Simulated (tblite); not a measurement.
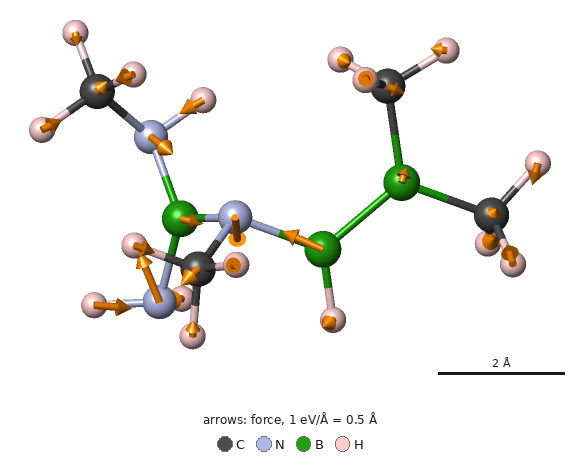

Starting geometry of C₄H₁₆B₃N₃ with the computed forces as orange arrows. The picture is a ball-and-stick view, seen face on.

Method: GFN2-xTB geometry optimisation, gas phase (tblite). 

Question: Is this structure relaxed? If not, where do the atoms go?

Answer: It isn't relaxed: the largest force vector, on an N atom, is 1.87 eV/Å. The final displacements have little in common with the starting forces (cosine between the two patterns 0.25). Over 219 geometry steps the energy falls by 79.0 kcal/mol. The largest move after the best rigid fit is that of an H atom, 2.69 Å. Largest moves by element: H 2.69 Å, C 1.71 Å, N 1.18 Å, B 0.89 Å. Near-neighbour distances that change, for instance: B–N 1.536 → 1.400 Å, B–N 1.522 → 1.408 Å, B–N 1.545 → 1.468 Å, H–N 1.047 → 1.003 Å. Bond angles that change, for instance: C–N–B 109.7° → 129.8°, B–N–H 105.7° → 123.1°, B–N–H 107.5° → 123.6°. Among other motions, groups turn about B–B by about 105°, B–C by about 85°. The run took 3.5 s on 1 thread of Arm Neoverse N1, with other jobs on the host.
